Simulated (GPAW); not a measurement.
# Collinear magnetic orders of Fe2 Mo7 Fe2 001 with GPAW, part 2 of 2

Does Fe2 Mo7 Fe2 001 prefer parallel or opposed moments, or none?

GPAW 26.7.0; PBE; plane waves with GPAW's PAW setups, scalar-relativistic.

So far. Step 2 (Order 1, typed as ferro ++++): After 51 cycles the largest moment stands at 2.81 μB.

## Step 3: Run 2 (antiferro ++--)

Reversing part of the moments tests the sign of the couplings between them.

Input file order2.py:

```python
import json
import numpy as np
from ase import Atoms
from ase.parallel import paropen, parprint
from gpaw import GPAW

atoms = Atoms(['Fe', 'Fe', 'Mo', 'Mo', 'Mo', 'Mo', 'Mo', 'Mo', 'Mo', 'Fe', 'Fe'],
    cell=[[3.147, 0.0, 0.0],
         [0.0, 3.147, 0.0],
         [0.0, 0.0, 26.586602]],
    scaled_positions=[[0.0, 0.0, 0.225678],
         [0.5, 0.5, 0.270493],
         [0.0, 0.0, 0.322486],
         [0.5, 0.5, 0.381657],
         [0.0, 0.0, 0.440829],
         [0.5, 0.5, 0.5],
         [0.0, 0.0, 0.559171],
         [0.5, 0.5, 0.618343],
         [0.0, 0.0, 0.677514],
         [0.5, 0.5, 0.729507],
         [0.0, 0.0, 0.774322]],
    pbc=True,
    magmoms=[2.6, 2.6, 0.0, 0.0, 0.0, 0.0, 0.0, 0.0, 0.0, -2.6, -2.6])
atoms.calc = GPAW(mode={'name': 'pw', 'ecut': 450},
    xc='PBE',
    kpts={'size': (20, 20, 1), 'gamma': True},
    occupations={'name': 'fermi-dirac', 'width': 0.05},
    convergence={'density': 1e-05, 'energy': 1e-05},
    maxiter=200,
    mixer={'name': 'pulay', 'beta': 0.03, 'nmaxold': 8, 'weight': 100},
    symmetry={'tolerance': 1e-4},
    txt='order2.txt')
e = atoms.get_potential_energy(force_consistent=True)
res = {'free_energy': e, 'energy_sigma0': atoms.get_potential_energy(), 'fermi_energy': atoms.calc.get_fermi_level()}
res['moments'] = atoms.get_magnetic_moments().tolist()
res['total'] = atoms.get_magnetic_moment()
parprint('site moments (muB):', np.round(res['moments'], 3))
parprint(f"total moment: {res['total']:.3f} muB")
parprint(f'free energy: {e:.6f} eV')
atoms.calc.write('order2.gpw')
with paropen('results.json', 'w') as f:
    json.dump(res, f)
```

Launch:

```
$ OMP_NUM_THREADS=1 mpirun -n 8 gpaw python order2.py > order2.log
```

Numbers of over 12 decimals in the logs are rounded to 6 here.

What it wrote:

```text
site moments (muB): [ 2.812  1.979 -0.191 -0.023 -0.009  0.     0.009  0.023  0.191 -1.979
 -2.812]
total moment: 0.000 muB
free energy: -111.055787 eV

--- order2.txt ---
Input parameters:
  mode=PW(ecut=450),
  convergence={'density': 1e-05, 'energy': 1e-05},
  kpts=MonkhorstPack(size=(20, 20, 1), gamma=True),
  maxiter=200,
  mixer=Pulay(name='pulay', nmaxold=8, beta=0.03, weight=100, sigma=0.015, g_ss=None),
  occupations=Occupations(name='fermi-dirac', width=0.05),
  symmetry=Symmetry(tolerance=0.0001),
  xc=XC(name='PBE')

Diagonalizing LCAO Hamiltonian
Converting LCAO to pw mode
   .-------.
  /|       |
 * |       |
 | |       |
 | |       |
 | |       |
 | |       |
 | |       |
 | |       |
 Fe|       |
 | |  Fe   |
 | |       |
 | |       |
 Mo|       |
 | |  Mo   |
 | |       |
 | |       |
 Mo|  Mo   |
 | |       |
 | |       |
 Mo|       |
 | |  Mo   |
 | |       |
 | |       |
 Mo|       |
 | |  Fe   |
 | |       |
 | |       |
 Fe|       |
 | |       |
 | |       |
 | |       |
 | |       |
 | .-------.
 |/       /
 *-------*

Atoms  # Å, Bohr magnetons
|    | symbol |        x |        y |         z |    initial magnetic moments |
|----|--------|----------|----------|-----------|-----------------------------|
|  0 |     Fe | 0.000000 | 0.000000 |  6.000011 | ( 0.0000,  0.0000,  2.6000) |
|  1 |     Fe | 1.573500 | 1.573500 |  7.191490 | ( 0.0000,  0.0000,  2.6000) |
|  2 |     Mo | 0.000000 | 0.000000 |  8.573807 | ( 0.0000,  0.0000,  0.0000) |
|  3 |     Mo | 1.573500 | 1.573500 | 10.146963 | ( 0.0000,  0.0000,  0.0000) |
|  4 |     Mo | 0.000000 | 0.000000 | 11.720145 | ( 0.0000,  0.0000,  0.0000) |
|  5 |     Mo | 1.573500 | 1.573500 | 13.293301 | ( 0.0000,  0.0000,  0.0000) |
|  6 |     Mo | 0.000000 | 0.000000 | 14.866457 | ( 0.0000,  0.0000,  0.0000) |
|  7 |     Mo | 1.573500 | 1.573500 | 16.439639 | ( 0.0000,  0.0000,  0.0000) |
|  8 |     Mo | 0.000000 | 0.000000 | 18.012795 | ( 0.0000,  0.0000,  0.0000) |
|  9 |     Fe | 1.573500 | 1.573500 | 19.395112 | ( 0.0000,  0.0000, -2.6000) |
| 10 |     Fe | 0.000000 | 0.000000 | 20.586591 | ( 0.0000,  0.0000, -2.6000) |

Unit cell  # Å
| periodic |        x |        y |         z |   lengths |    angles |
|----------|----------|----------|-----------|-----------|-----------|
|      yes | 3.147000 | 0.000000 |  0.000000 |  3.147000 | 90.000000 |
|      yes | 0.000000 | 3.147000 |  0.000000 |  3.147000 | 90.000000 |
|      yes | 0.000000 | 0.000000 | 26.586602 | 26.586602 | 90.000000 |

Number of symmetries: 8

BZ-sampling:
  Number of BZ points: 400
  Number of IBZ points: 66

  Monkhorst-Pack size: [20, 20, 1]
  Monkhorst-Pack shift: [0.025, 0.025, 0.0]

Plane wave coefficients: 5795
Cutoff: 450.000000 eV

Spin-components: 2 (collinear spins)
Bands:           82
Projectors:      66
Spin-degeneracy: 1
Datatype:        complex128

Parallelization:
  kpt:    8
  domain: 1
  band:   1

Density:
  Valence electrons: 130.0
  Components: 2
  Grid points: [ 16  16 135]
  Charge: 0.0  # |e|

Potential:
  Grid points: [ 16  16 135]

[... setups left out ...]
Reference energy: -909416.326820  # eV

eigensolver:
  PPCG
  Converge bands: occupied
  niter=2

density mixing:
  Pulay-Mixer
  Linear mixing parameters: 0.03
  Old densities: 8
  Fourier metric: weight=100, sigma=0.015

occupation numbers:
  Fermi-Dirac:
    width: 0.0500  # eV

poisson solver:
  ecut: 3600.000000  # eV

xc functional:
  name: PBE with 2 nearest neighbor stencil

convergence criteria:
- Maximum integral of absolute [dens]ity change: 1e-05 electrons / valence electron
- Maximum [total energy] change in last 3 cyles: 1e-05 eV / valence electron
- Maximum integral of absolute [eigenst]ate change: 4e-08 eV^2 / valence electron
maximum number of iterations: 200

SCF iterations
|iter     |      energy | eigst |  dens |  magmom |
|---------|-------------|-------|-------|---------|
|iter:   1|       0s | -122.472638 | +0.53 |       |  +0.0000|
|iter:   2|      15s | -123.085516 | -0.44 | -0.78 |  -0.0000|
|iter:   3|      29s | -117.751969 | -1.02 | -0.87 |  -0.0000|
|iter:   4|      44s | -115.957191 | -1.49 | -0.93 |  -0.0000|
|iter:   5|      59s | -112.770054 | -0.99 | -1.00 |  +0.0000|
|iter:   6|      73s | -111.154613 | -0.91 | -1.15 |  -0.0000|
|iter:   7|      88s | -110.935327 | -1.78 | -1.36 |  +0.0000|
|iter:   8|     103s | -110.851464 | -1.87 | -1.43 |  -0.0000|
|iter:   9|     118s | -110.841355 | -2.26 | -1.58 |  +0.0001|
|iter:  10|     132s | -110.858188 | -2.70 | -1.61 |  -0.0008|
[... 40 iterations left out ...]
|iter:  51|     727s | -111.010846c| -7.04 | -4.43 |  -0.0000|
|iter:  52|     735s | -111.010847c| -7.53c| -4.59 |  +0.0000|
|iter:  53|     742s | -111.010846c| -7.89c| -4.59 |  +0.0000|
|iter:  54|     754s | -111.010850c| -7.48c| -4.57 |  +0.0000|
|iter:  55|     761s | -111.010851c| -7.64c| -4.60 |  +0.0000|
|iter:  56|     768s | -111.010851c| -7.94c| -4.73 |  +0.0000|
|iter:  57|     775s | -111.010852c| -8.07c| -4.77 |  +0.0000|
|iter:  58|     782s | -111.010853c| -7.96c| -4.85 |  +0.0000|
|iter:  59|     789s | -111.010852c| -7.99c| -4.97 |  +0.0000|
|iter:  60|     797s | -111.010852c| -8.06c| -5.03c|  +0.0000|

Converged in 60 steps
Energy contributions relative to reference atoms: (reference = -909416.326820)

Energy contributions:
  Kinetic:         -58.783928
  Coulomb:          24.724468
  Zero:             -1.305742
  External:          0.000000
  Xc:              -75.600715
  Entropy:          -0.089870
  Spinorbit:         0.000000
  ----------------------------
  Free energy:    -111.055787
  Extrapolated:   -111.010852

dipole moment: (-62.381345, -62.381345, -0.000504)  # |e|*Ang

Total magnetic moment: (0.000000, 0.000000, 0.000000)

Local magnetic moments
|        x |        y |         z |
|----------|----------|-----------|
| 0.000000 | 0.000000 |  2.811757 |  # Fe   0
| 0.000000 | 0.000000 |  1.979086 |  # Fe   1
| 0.000000 | 0.000000 | -0.190533 |  # Mo   2
| 0.000000 | 0.000000 | -0.023300 |  # Mo   3
| 0.000000 | 0.000000 | -0.008975 |  # Mo   4
| 0.000000 | 0.000000 |  0.000000 |  # Mo   5
| 0.000000 | 0.000000 |  0.008975 |  # Mo   6
| 0.000000 | 0.000000 |  0.023300 |  # Mo   7
| 0.000000 | 0.000000 |  0.190533 |  # Mo   8
| 0.000000 | 0.000000 | -1.979084 |  # Fe   9
| 0.000000 | 0.000000 | -2.811758 |  # Fe  10

Fermi level: 5.932
Eigenvalues  # (at kpt = [-0.000, -0.000, 0.000])
| band index |      eig [eV] | occ [0-1] |      eig [eV] | occ [0-1] |
|------------|---------------|-----------|---------------|-----------|
|          0 |       -55.329 |     1.000 |       -55.329 |     1.000 |
|        ... |               |           |               |           |
|         59 |         4.941 |     1.000 |         4.941 |     1.000 |
|         60 |         5.015 |     1.000 |         5.015 |     1.000 |
|         61 |         5.286 |     1.000 |         5.286 |     1.000 |
|         62 |         5.373 |     1.000 |         5.373 |     1.000 |
|         63 |         5.373 |     1.000 |         5.373 |     1.000 |
|         64 |         5.530 |     1.000 |         5.530 |     1.000 |
|         65 |         5.718 |     0.986 |         5.718 |     0.986 |
|         66 |         5.718 |     0.986 |         5.718 |     0.986 |
|         67 |         6.031 |     0.123 |         6.031 |     0.123 |
|         68 |         6.231 |     0.003 |         6.231 |     0.003 |
|         69 |         6.245 |     0.002 |         6.245 |     0.002 |
|         70 |         6.290 |     0.001 |         6.290 |     0.001 |
|         71 |         6.290 |     0.001 |         6.290 |     0.001 |
|         72 |         6.533 |     0.000 |         6.533 |     0.000 |
|         73 |         6.925 |     0.000 |         6.925 |     0.000 |
|         74 |         7.066 |     0.000 |         7.066 |     0.000 |
|        ... |               |           |               |           |
|         81 |         8.092 |     0.000 |         8.092 |     0.000 |

No gap
No difference between direct/indirect transitions
```

The job ended after 14 min (8 MPI ranks of Arm Neoverse V1, shared host; peak memory 3.1 GiB; 1.8 h of CPU time).

Spin moment in the augmentation sphere by atom:

| atom | spin moment in the augmentation sphere (μB) |
| --- | --- |
| Fe1 | 2.81 |
| Fe2 | 1.98 |
| Mo3 | -0.19 |
| Mo4 | -0.02 |
| Mo5 | -0.01 |
| Mo6 | 0.00 |
| Mo7 | 0.01 |
| Mo8 | 0.02 |
| Mo9 | 0.19 |
| Fe10 | -1.98 |
| Fe11 | -2.81 |

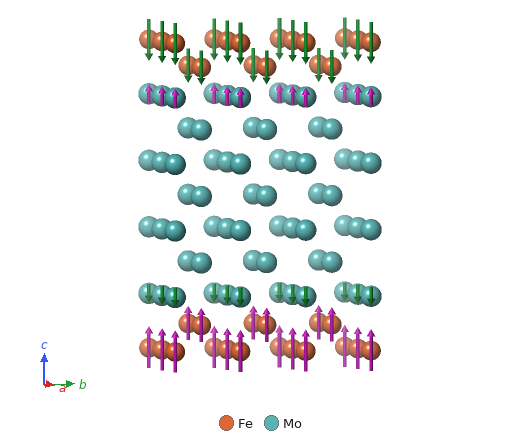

Spin moment in the augmentation sphere as arrows, the longest 2.81 μB. Up and down stand for the sign. Arrows give size and sign along the axis of quantisation, drawn up and down the page. Each arrow also spans its atom, so small moments look longer than they are. The two directions have two colours. 2×3×1 cells are drawn. Some periodic images of atoms are drawn too.

Numbers from this step:

- magnetization: 0 μB
- final state: antiferromagnetic

It lies 6.47 meV a seeded atom over the first start, and its largest moment is 2.81 μB against 2.81 μB.

## Step 4: Energies of the orders

These are free energies at a smearing of 0.05 eV, so its entropy term is in the differences. They are divided by the number of seeded atoms, so that cells of unlike size compare.

Orders:

| start | final state | typed order kept | energy over the lowest (meV a seeded atom) | largest site moment (μB) | net moment (μB a primitive cell) | mesh matched | CPU time (s) |
| --- | --- | --- | --- | --- | --- | --- | --- |
| ferro ++++ | ferromagnetic | yes | 0 | 2.814 | 9.382 | yes | 6159 |
| antiferro ++-- | antiferromagnetic | yes | 6.471 | 2.812 | 0 | yes | 6574 |

## Step 5: What came out

* lowest state found: ferromagnetic (typed ferro ++++)
* largest site moment: 2.81 μB
* next state: antiferromagnetic, 6.47 meV a seeded atom higher

The lowest state found is ferromagnetic, reached from the start ferro ++++, with moments up to 2.81 μB. The next state costs 6.5 meV a seeded atom. Only 2 starts are shown; other collinear patterns, canted and longer-period orders are not.

[Logs and program files are shortened in this print: banners, set-up blocks, solver, clock and traceback lines can be left out without a mark of their own.]

[Logs are printed without paths, hosts, clocks, repeated set-up lines and the standing remarks that a program may print on its own settings, such as how far it seeks lower states.]

[Hosts, paths, dates, database ids (printed as entryN), source tags and the programs' standing remarks are cut or masked in the printed files.]

[Where a cell is said to come from a database of computed structures, the database is the Materials Project.]
